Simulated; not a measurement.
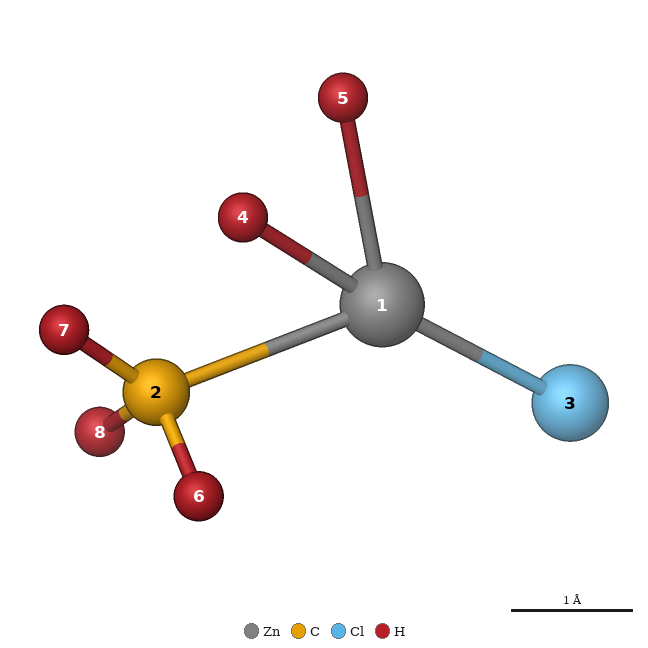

The picture comes from a calculation with the program.

The view is orthographic, and the bar gives the scale. Geometry: start.

Give an XYZ file in the frame of the picture: x to the right, y up, z towards the viewer, origin at the mean of the atomic positions.

```xyz
8
CH5ClZn
Zn   1.04   0.24  -0.49
C   -0.84  -0.48   0.29
Cl   2.60  -0.57  -1.65
H   -0.12   0.97   0.42
H    0.71   1.97   0.32
H   -0.49  -1.35   0.87
H   -1.61   0.04   0.89
H   -1.31  -0.81  -0.65
```

Timing: the PBE0-D4/def2-SVP run behind this (8 atoms in its input) took 98 s (wall time) on 4 threads of Intel Xeon at 2.5 GHz. The host was shared with other jobs. The program was a development build.
